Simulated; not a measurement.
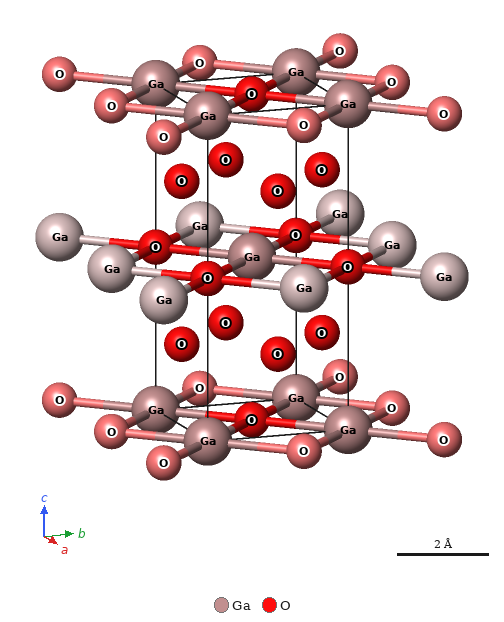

*The structure (ball-and-stick view of the cell 2 times as large as that of the calculation, set on its symmetry axes, seen slightly off an axis; neighbours outside the cell are drawn fainter).*

Single-point calculation, with input and output: GaO3

System: GaO3 (4 atoms in the cell).
Method: DFT PBE, scalar-relativistic, plane waves, PAW, spin-polarised.

The structure was built on a prototype by a generator; it need not be a known phase. It belongs to a series of runs on one base structure; here: TiAl3 (D0_22) type (I4/mmm, No. 139). Figures and captions count atoms from 1; the log counts them from 0 in places.

### Input file
```yaml
crystal:
  lattice:
    - [-1.6533842626, 1.6533842626, 3.6932739372]
    - [1.6533842626, -1.6533842626, 3.6932739372]
    - [1.6533842626, 1.6533842626, -3.6932739372]
  atoms:
    - { symbol: Ga, position: [0.0, 0.0, 0.0] }
    - { symbol: O, position: [0.5, 0.5, 0.0], spin: 1.0 }
    - { symbol: O, position: [0.25, 0.75, 0.5], spin: 1.0 }
    - { symbol: O, position: [0.75, 0.25, 0.5], spin: 1.0 }
basis:
  ecutwfc: 420
kpoints:
  mp_grid: { grid: [8, 8, 8] }
hamiltonian:
  xc: pbe
scf:
  occupations: { method: gaussian, width: 0.1 }
  lower_state_search: "off"
output:
  forces: true
  stress: true
  eigenvalues: true
  populations: true
magnetization:
  spin_polarized: true
```

Hardware: 1 thread of Intel Xeon (Sapphire Rapids), 64 GiB of memory available, shared host.

Launch command:
```bash
dft run input.yaml --threads 1 --pin off --max-ram 2560MiB --backend cpu --events-out ev --progress --plain --runs-dir out
```

### Log
```
Engine: dft, x86_64-unknown-linux-gnu
Pseudopotentials: kind: paw
Pseudopotential: Ga, paw, valence charge 13, recommended cutoff 420 eV (normal), Ga.paw
Pseudopotential: O, paw, valence charge 6, recommended cutoff 420 eV (normal), O.paw
Functional definition: PBE
  parameter kappa = 0.804
  parameter beta = 0.06672455060314922
  exchange = pbe_x(kappa = kappa, mu = beta*pi^2/3)
  correlation = pbe_c(beta = beta)
Crystal: 4 atoms, lattice volume = 40.385 Å³
Basis set: ecut = 420 eV, 809 PW (Γ), exchange–correlation on 60×60×60 points (8 copies of the dense FFT grid, shifted against one another)
Bands: 21, of which v1, the nominal top of the filled ones, is band 16 counted from 1 (15 counted from 0)
Symmetry: 16 space group operations
Space group: I4/mmm (ITA 139), of the structure as read, at distance tolerance 3.4e-5 Å
Magnetic group: BNS 139.531 (UNI 1191), of the structure as read, at distance tolerance 3.4e-5 Å
k-points: 59 of 512
Non-local potential: Ga, projectors of the file, l = 0: 2, l = 1: 2, l = 2: 3, l = 3: 1
Non-local potential: O, projectors of the file, l = 0: 2, l = 1: 2, l = 2: 1
PAW form: soft (Blöchl's): semilocal exchange-correlation on the pseudo side does not see the compensation charge
PAW one-centre angular grid: Ga, 590 points (default); XC on 64 Gauss nodes
PAW one-centre angular grid: O, 110 points (default); XC on 64 Gauss nodes
Initial density: superposition of atomic densities (chi_scale 0.1, normalization cell, long waves kept (reshape's long-wave potential 0.04 eV rms))
Starting moments: Σ|m| = 3 μB on 3 of 4 sites
Initial wavefunctions: pseudopotential atomic-orbital guess
Functional: x = pbe(κ = 0.804, μ = 0.2195149727645171), c = pbe(β = 0.06672455060314922)
SCF iter   1: F=—  HF=-5476.753596 eV  |F-HF|=—  |Δ(HF+E_count)|=         —  Δρ=6.47e-2 (↑6.05e-2 ↓6.47e-2)  dr2=3.99e0  dr2_m=1.99e-1  M=2.017 μB ∫|m|=2.262 μB  β_m=0.30  ethr=3.10e-3  ⟨swp⟩=4.8  Hψ=9680  notcnv=0
preconditioner: auto → Kerker (q_TF=auto, 2.611 Å⁻¹)  [metal: Δε(μ)=0.012 eV  Ē_g=15.649 eV  σ=0.100 eV  W_gap=0.07  n_scr=10 (ndim 8)  ℏωp=32.5 eV  f_vac=0.000  D(μ)=2.54/eV (n_scr^D=30)]
spin=Collinear: Kerker preconditioning applied to the charge; magnetization (m = ρ↑ − ρ↓) channel mixes plain (no charge-response kernel on spin).
SCF iter   2: F=—  HF=-5476.132901 eV  |F-HF|=—  |Δ(HF+E_count)|=   6.21e-1  Δρ=3.98e-2 (↑3.65e-2 ↓3.98e-2)  dr2=9.40e-1  dr2_m=9.68e-2  M=2.399 μB ∫|m|=2.611 μB  β_m=0.30  ethr=3.10e-3  ⟨swp⟩=2.8  Hψ=5630  notcnv=0  defer=93
SCF iter   3: F=—  HF=-5475.938671 eV  |F-HF|=—  |Δ(HF+E_count)|=   1.94e-1  Δρ=2.78e-2 (↑2.44e-2 ↓2.78e-2)  dr2=4.61e-1  dr2_m=5.60e-2  M=2.333 μB ∫|m|=2.566 μB  β_m=0.30  ethr=3.03e-3  ⟨swp⟩=2.0  Hψ=2812  notcnv=0  defer=93
SCF iter   4: F=—  HF=-5475.722677 eV  |F-HF|=—  |Δ(HF+E_count)|=   2.16e-1  Δρ=1.39e-2 (↑1.39e-2 ↓1.02e-2)  dr2=2.76e-2  dr2_m=4.63e-2  M=2.466 μB ∫|m|=2.689 μB  β_m=0.30  ethr=1.49e-3  ⟨swp⟩=2.1  Hψ=4366  notcnv=0  defer=90
SCF iter   5: F=—  HF=-5475.725721 eV  |F-HF|=—  |Δ(HF+E_count)|=   3.04e-3  Δρ=9.49e-3 (↑9.49e-3 ↓8.82e-3)  dr2=9.69e-3  dr2_m=2.85e-2  M=2.470 μB ∫|m|=2.702 μB  β_m=0.30  ethr=8.90e-5  ⟨swp⟩=2.0  Hψ=4713  notcnv=0  defer=89
SCF iter   6: F=—  HF=-5475.738721 eV  |F-HF|=—  |Δ(HF+E_count)|=   1.30e-2  Δρ=8.27e-3 (↑8.27e-3 ↓7.73e-3)  dr2=4.32e-3  dr2_m=2.18e-2  M=2.511 μB ∫|m|=2.748 μB  β_m=1.00  ethr=3.13e-5  ⟨swp⟩=2.1  Hψ=4088  notcnv=0  defer=86
SCF iter   7: F=—  HF=-5475.747525 eV  |F-HF|=—  |Δ(HF+E_count)|=   8.80e-3  Δρ=3.73e-3 (↑3.21e-3 ↓3.73e-3)  dr2=9.54e-4  dr2_m=3.97e-3  M=2.563 μB ∫|m|=2.819 μB  β_m=1.00  ethr=1.39e-5  ⟨swp⟩=2.0  Hψ=4218  notcnv=0  defer=86
SCF iter   8: F=—  HF=-5475.750844 eV  |F-HF|=—  |Δ(HF+E_count)|=   3.32e-3  Δρ=2.81e-3 (↑2.81e-3 ↓2.45e-3)  dr2=2.88e-4  dr2_m=2.41e-3  M=2.618 μB ∫|m|=2.882 μB  β_m=1.00  ethr=3.08e-6  ⟨swp⟩=2.0  Hψ=4327  notcnv=0  defer=86
SCF iter   9: F=—  HF=-5475.754676 eV  |F-HF|=—  |Δ(HF+E_count)|=   3.83e-3  Δρ=2.52e-3 (↑2.52e-3 ↓2.12e-3)  dr2=1.93e-4  dr2_m=1.87e-3  M=2.667 μB ∫|m|=2.937 μB  β_m=1.00  ethr=9.30e-7  ⟨swp⟩=2.0  Hψ=4194  notcnv=0  defer=86
SCF iter  10: F=—  HF=-5475.758098 eV  |F-HF|=—  |Δ(HF+E_count)|=   3.42e-3  Δρ=2.41e-3 (↑2.41e-3 ↓1.66e-3)  dr2=5.97e-4  dr2_m=1.39e-3  M=2.710 μB ∫|m|=2.985 μB  β_m=1.00  ethr=6.22e-7  ⟨swp⟩=2.0  Hψ=4263  notcnv=0  defer=86
SCF iter  11: F=—  HF=-5475.760547 eV  |F-HF|=—  |Δ(HF+E_count)|=   2.45e-3  Δρ=1.88e-3 (↑8.61e-4 ↓1.88e-3)  dr2=6.90e-4  dr2_m=5.91e-4  M=2.727 μB ∫|m|=3.008 μB  β_m=0.30  ethr=6.22e-7  ⟨swp⟩=2.2  Hψ=4245  notcnv=0  defer=86
SCF iter  12: F=—  HF=-5475.762924 eV  |F-HF|=—  |Δ(HF+E_count)|=   2.38e-3  Δρ=2.10e-3 (↑2.10e-3 ↓1.80e-3)  dr2=7.58e-5  dr2_m=1.37e-3  M=2.755 μB ∫|m|=3.037 μB  β_m=1.00  ethr=6.22e-7  ⟨swp⟩=2.0  Hψ=3936  notcnv=0  defer=86
SCF iter  13: F=—  HF=-5475.764244 eV  |F-HF|=—  |Δ(HF+E_count)|=   1.32e-3  Δρ=1.88e-3 (↑1.88e-3 ↓1.42e-3)  dr2=2.11e-4  dr2_m=9.02e-4  M=2.788 μB ∫|m|=3.074 μB  β_m=1.00  ethr=2.45e-7  ⟨swp⟩=2.0  Hψ=4268  notcnv=0  defer=86
SCF iter  14: F=—  HF=-5475.765514 eV  |F-HF|=—  |Δ(HF+E_count)|=   1.27e-3  Δρ=1.97e-3 (↑1.97e-3 ↓1.38e-3)  dr2=4.97e-4  dr2_m=7.09e-4  M=2.815 μB ∫|m|=3.105 μB  β_m=1.00  ethr=2.45e-7  ⟨swp⟩=2.0  Hψ=4235  notcnv=0  defer=86
SCF iter  15: F=—  HF=-5475.766708 eV  |F-HF|=—  |Δ(HF+E_count)|=   1.19e-3  Δρ=2.44e-3 (↑2.44e-3 ↓1.49e-3)  dr2=1.36e-3  dr2_m=6.66e-4  M=2.842 μB ∫|m|=3.135 μB  β_m=1.00  ethr=2.45e-7  ⟨swp⟩=2.0  Hψ=4231  notcnv=0  defer=86
SCF iter  16: F=—  HF=-5475.767598 eV  |F-HF|=—  |Δ(HF+E_count)|=   8.90e-4  Δρ=2.49e-3 (↑2.49e-3 ↓1.50e-3)  dr2=1.64e-3  dr2_m=5.16e-4  M=2.862 μB ∫|m|=3.158 μB  β_m=0.30  ethr=2.45e-7  ⟨swp⟩=2.0  Hψ=3756  notcnv=0  defer=86
Mixer restart at iter 16: flushing history
spin-set hold released at iteration 16 (site moments' squared step at or under half its running peak, from the soft ceiling on): the magnetisation degrees of freedom join the quasi-Newton model from the next iteration; the mixer history was flushed
SCF iter  17: F=—  HF=-5475.768180 eV  |F-HF|=—  |Δ(HF+E_count)|=   5.83e-4  Δρ=1.72e-3 (↑1.72e-3 ↓1.41e-3)  dr2=5.38e-4  dr2_m=4.50e-4  M=2.862 μB ∫|m|=3.161 μB  β_m=0.62  ethr=2.45e-7  ⟨swp⟩=2.0  Hψ=4222  notcnv=0  defer=86
SCF iter  18: F=—  HF=-5475.769158 eV  |F-HF|=—  |Δ(HF+E_count)|=   9.77e-4  Δρ=1.90e-3 (↑1.90e-3 ↓1.10e-3)  dr2=1.16e-3  dr2_m=5.57e-4  M=2.887 μB ∫|m|=3.188 μB  β_m=0.80  ethr=2.45e-7  ⟨swp⟩=2.1  Hψ=4300  notcnv=0  defer=86
SCF iter  19: F=—  HF=-5475.769528 eV  |F-HF|=—  |Δ(HF+E_count)|=   3.70e-4  Δρ=7.28e-4 (↑7.28e-4 ↓7.13e-4)  dr2=4.08e-5  dr2_m=1.83e-4  M=2.905 μB ∫|m|=3.213 μB  β_m=0.90  ethr=2.45e-7  ⟨swp⟩=2.4  Hψ=4346  notcnv=0  defer=86
SCF iter  20: F=—  HF=-5475.769704 eV  |F-HF|=—  |Δ(HF+E_count)|=   1.76e-4  Δρ=2.11e-4 (↑1.85e-4 ↓2.11e-4)  dr2=4.41e-5  dr2_m=7.06e-7  M=2.929 μB ∫|m|=3.241 μB  β_m=0.78  ethr=1.32e-7  ⟨swp⟩=2.3  Hψ=4437  notcnv=0  defer=92
SCF iter  21: F=—  HF=-5475.769684 eV  |F-HF|=—  |Δ(HF+E_count)|=   2.07e-5  Δρ=4.71e-5 (↑2.86e-5 ↓4.71e-5)  dr2=8.15e-7  dr2_m=2.51e-7  M=2.931 μB ∫|m|=3.243 μB  β_m=0.72  ethr=1.32e-7  ⟨swp⟩=2.1  Hψ=4197  notcnv=0  defer=94
SCF iter  22: F=—  HF=-5475.769683 eV  |F-HF|=—  |Δ(HF+E_count)|=   5.47e-7  Δρ=2.95e-5 (↑1.45e-5 ↓2.95e-5)  dr2=2.06e-7  dr2_m=1.10e-7  M=2.931 μB ∫|m|=3.243 μB  β_m=0.80  ethr=2.63e-9  ⟨swp⟩=2.2  Hψ=3785  notcnv=0  defer=94
iter 23 did not close the SCF: its close was put off for a magnetic moment that had not settled (scf_convergence_deferred on its scf_iter line)
SCF iter  23: F=-5475.769683 eV  HF=-5475.769683 eV  |F-HF|=1.36e-8  |Δ(HF+E_count)|=   6.75e-8  Δρ=1.03e-5 (↑4.79e-6 ↓1.03e-5)  dr2=3.86e-8  dr2_m=1.42e-8  M=2.931 μB ∫|m|=3.243 μB  β_m=0.90  ethr=3.23e-10  ⟨swp⟩=6.3  Hψ=9051  notcnv=0
SCF iter  24: F=-5475.769683 eV  HF=-5475.769683 eV  |F-HF|=4.45e-10  |Δ(HF+E_count)|=   1.04e-8  Δρ=1.33e-6 (↑1.14e-6 ↓1.33e-6)  dr2=8.18e-10  dr2_m=3.82e-10  M=2.931 μB ∫|m|=3.244 μB  ethr=1.24e-10  ⟨swp⟩=1.5  Hψ=7329  notcnv=0
SCF 1 converged in 24 iterations: F = -5475.769683 eV  dr2 = 8.18e-10
  greatest PAW one-centre occupation: 0.996 electrons in one spin orbital (limit 2), on the Ga atom at site 0 (counted from 0), in its partial waves of l = 2
```

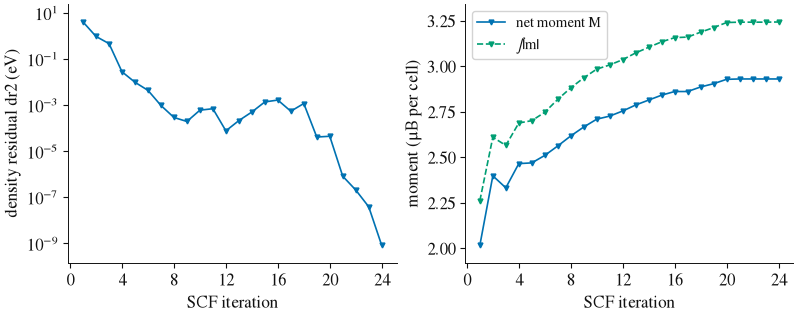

*Convergence of the self-consistent field: density residual dr2 and magnetic moment against the SCF iteration.*

The residual falls unevenly and jumps up by a factor of two or more 5 times on the way down. The net moment goes from 2.0 to 2.9 μB per cell.

```
SCF converged after 24 iterations
Magnetization: 2.9309 μB (16.9654 up, 14.0346 down)
Absolute magnetization: 3.2236 μB (∫|ρ↑−ρ↓|, with the PAW one-centre terms)
Spin contamination: 0.0498 ħ² per cell (⟨S²⟩ above its minimum at these occupations)
Per-site moments (μB) at R_I (Å): [(-0.0755195978609292, 0.9645233597930529), (0.7309829293049761, 0.9645233597930529), (1.1358811945407095, 0.9645233597930529), (1.1358811945407095, 0.9645233597930529)]
Free energy (F): -5475.769683 eV
Harris-Foulkes:  -5475.769683 eV  (|F-HF|=4.45e-10)
Internal energy: -5475.759425 eV  (E = F + TS)
E sigma→0 (E₀):  -5475.764554 eV
Entropy (-TS):   -0.010259 eV (-2.565 meV/atom)
Fermi energy:    7.110367 eV
--- Per-component energies (eV) ---
  E_band       = -66.633206
  E_kinetic    = 621.530553
  E_local      = -2474.156841  (includes V_loc(G=0)·N_el)
  E_nonlocal   = 579.030224
  E_hartree    = 1034.241168
  E_xc         = -281.419573
  E_vxc        = -328.867665  (∫ρ·V_xc dr)
  E_paw        = -2469.961109  (= ΣΔE_a)
  E_vpaw       = -532.658380  (= ΣTr[D̂ρ^β])
  E_aug_tail   = 0.006650  (compensation charges beyond the density's cutoff)
  E_ewald      = -2485.030497
  E_smearing   = -0.010259  (= −TS)
  E_closure    = -0.000000  (closes the sum)
  Σ components = -5475.769683   (vs F -5475.769683, Δ=0.00e0)
--- Forces (eV/Å), atoms counted from 1 ---
  atom   1  Ga    -0.00000000     0.00000000     0.00000000
  atom   2  O     -0.00000000     0.00000000     0.00000000
  atom   3  O      0.00000000     0.00000000     0.00000000
  atom   4  O      0.00000000     0.00000000     0.00000000
  max |Σ_I F_I| component: 6.94e-17 eV/Å
--- Stress (GPa, compression-positive) ---
      -10.332384      -0.000000       0.000000
       -0.000000     -10.332384       0.000000
        0.000000      -0.000000     -10.272914
  P = ⅓ Tr σ = -10.3126 GPa (-103.126 kbar)
--- Band table (eV; the first three rows and the last of 118) ---
  k-point 0 ↑: bands = ["-12.7732", "-9.8120", "-9.0832", "-7.4419", "-7.3454", "-7.3454", "-7.3240", "-7.1449", "1.4975", "3.1881", "3.1881", "4.1484", "4.1484", "5.0749", "5.7424", "6.3514", "6.6228", "6.6228", "15.6105", "17.5803", "17.5803"]
  k-point 1 ↑: bands = ["-12.5538", "-9.7828", "-9.3314", "-7.4223", "-7.3531", "-7.3480", "-7.2988", "-7.1828", "1.7630", "2.7920", "3.3246", "3.3352", "3.7310", "5.4473", "5.6232", "6.4412", "6.7250", "7.5331", "15.7751", "15.9860", "17.3280"]
  k-point 2 ↑: bands = ["-11.9580", "-9.8447", "-9.8119", "-7.3715", "-7.3704", "-7.3671", "-7.2302", "-7.1968", "1.8657", "2.2215", "2.5416", "2.6641", "3.8853", "5.0731", "6.1526", "6.4034", "6.9297", "9.0264", "14.0537", "15.9448", "17.0687"]
  k-point 58 ↓: bands = ["-10.1307", "-9.8671", "-7.7701", "-7.3617", "-7.3617", "-7.3544", "-7.2508", "-6.7109", "2.0770", "3.4711", "3.4711", "6.6407", "6.6407", "6.7065", "6.9787", "8.9679", "8.9679", "10.0048", "14.9820", "18.5163", "18.5163"]
--- Löwdin populations: 4 sites ---
  site symbol       q [e]    m [muB]
     0     Ga     12.0908    -0.2021
     1      O      6.3434     0.7751
     2      O      6.2451     1.1854
     3      O      6.2451     1.1854
  spilling = 0.002439 (of n_electrons = 31.000000)
```

### File populations.tsv
```
# site	symbol	l	j	q_up	q_dn
# orbitals = lowdin
# n_electrons = 31.000000
# spilling = 0.002439
0	Ga	0_4S	-	0.394005	0.499594
0	Ga	1_4P	-	0.551492	0.649484
0	Ga	2_3D	-	4.998859	4.997386
1	O	0_2S	-	0.922465	0.921286
1	O	1_2P	-	2.636806	1.862844
2	O	0_2S	-	0.947058	0.941885
2	O	1_2P	-	2.768195	1.587948
3	O	0_2S	-	0.947058	0.941885
3	O	1_2P	-	2.768195	1.587948
```

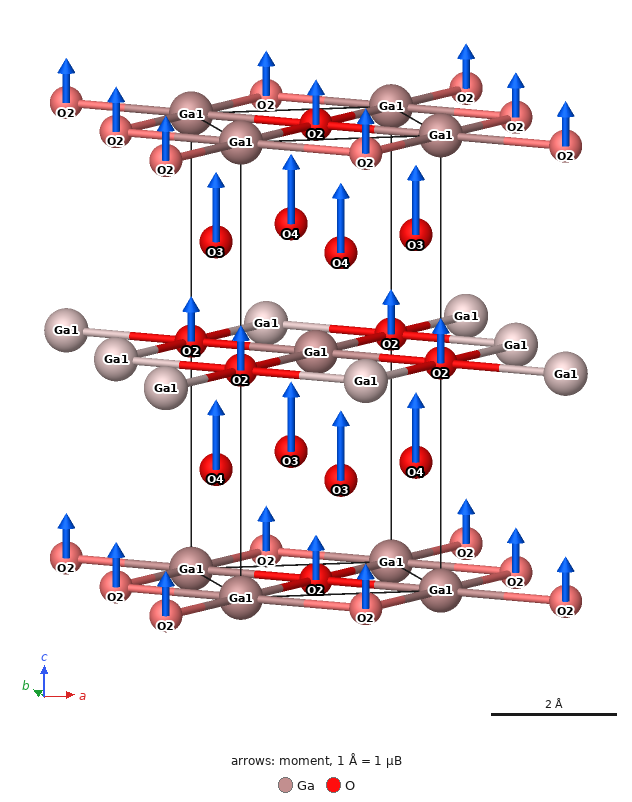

*Magnetic moments of the sites as blue arrows (ball-and-stick view of the cell 2 times as large as that of the calculation, set on its symmetry axes, seen slightly off an axis; neighbours outside the cell are drawn fainter; atoms are numbered from 1 in the order of the input); small moments hardly show. The run is collinear, so the axis drawn is arbitrary.*

Site moments: O3, O4 (1.14 μB); O2 (0.73 μB); Ga1 (−0.08 μB). They are counted near the atoms and needn't add up to the moment of the cell.

### Key numbers

| quantity | value |
| --- | --- |
| outcome | converged |
| space group (tolerance 0.01 Å) | I4/mmm (139) |
| electrons treated | 31 |
| free energy | −5475.7697 eV |
| Fermi energy | 7.110 eV |
| gap on the k-point mesh | none (metallic) |
| net moment of the cell | 2.93 μB |
| integrated absolute moment | 3.22 μB |
| pressure | −10.31 GPa |
| largest force (length of the vector) | under 0.001 eV/Å |
| wall time | 9.1 s |
| peak memory | 0.44 GiB |

### Notes

The cell is under a tension of 10.3 GPa at this level, so it is not at its equilibrium volume.
